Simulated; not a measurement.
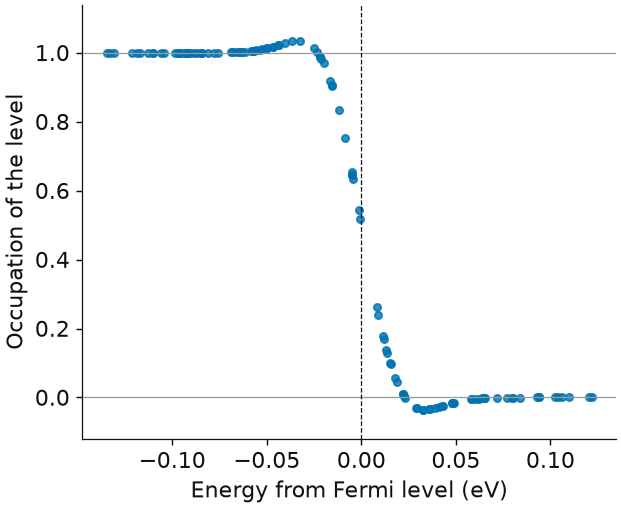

Occupations of the one-electron levels of the k mesh against their energy, from a run on TbC, space group Immm (No. 71), 4 atoms in the cell, with the program.

Question: Name the smearing function and its width.

Answer: Methfessel-Paxton smearing with a width of 0.027 eV. The occupations overshoot on both sides, up to 1.035 below the Fermi level and down to −0.035 above it; for the first-order scheme these extremes (±0.035) lie 1.22 widths, here 0.03 eV, from the Fermi level.

The run behind this (4 atoms in its input) took 33 s (wall time) on one thread of Intel Xeon 6975P-C (Granite Rapids), with a peak memory of 0.64 GiB. The host was shared with other jobs. The program was a development build.
